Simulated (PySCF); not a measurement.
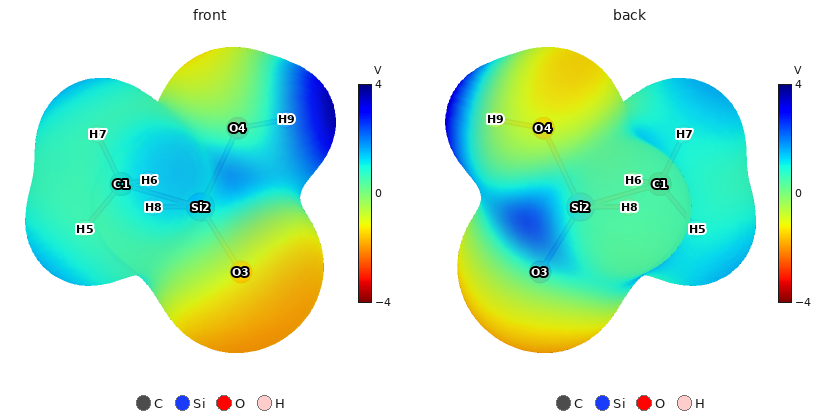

Figure 1: CH5O2Si (doublet). The electrostatic potential painted on the density surface at 0.004 e/bohr³, seen from the front and from behind; the colour scale runs from red (negative) to blue (positive).

Geometry: GFN2-xTB.

The calculation used UKS B3LYP, pcH-1 on C H O Si, non-relativistic, mean-field spin-orbit, GIAO in PySCF.

The calculation's input:

```
{"job": {"kind": "epr", "basis": "pcH-1"}, "charge": 0, "multiplicity": 2}
C     -1.172816    -0.330777     0.172668
Si     0.770464    -0.178841    -0.333875
O      1.490493    -1.367483     0.292744
O      1.091011     1.369804     0.068577
H     -1.554914    -1.212743    -0.312308
H     -1.157416    -0.434180     1.244973
H     -1.660022     0.574106    -0.150236
H      0.491440     0.005906    -1.764045
H      1.715321     1.580201     0.756323
```

Command:

```sh
OMP_NUM_THREADS=1 python probes_run.py task.json out
```

> Which sites attract a positive test charge, and which a negative one?

A positive charge is drawn to the negative regions and a negative charge to the positive ones. The most negative region (about −2.0 V) lies over O3, the most positive (about +3.6 V) over H9. O3 is a likely acceptor of a hydrogen bond.

Timing: the PySCF run behind this (9 atoms in its input) took 18 s of wall time on one thread of Arm Neoverse V2, with a peak memory of 0.62 GiB. The host was shared, so the time is rough.
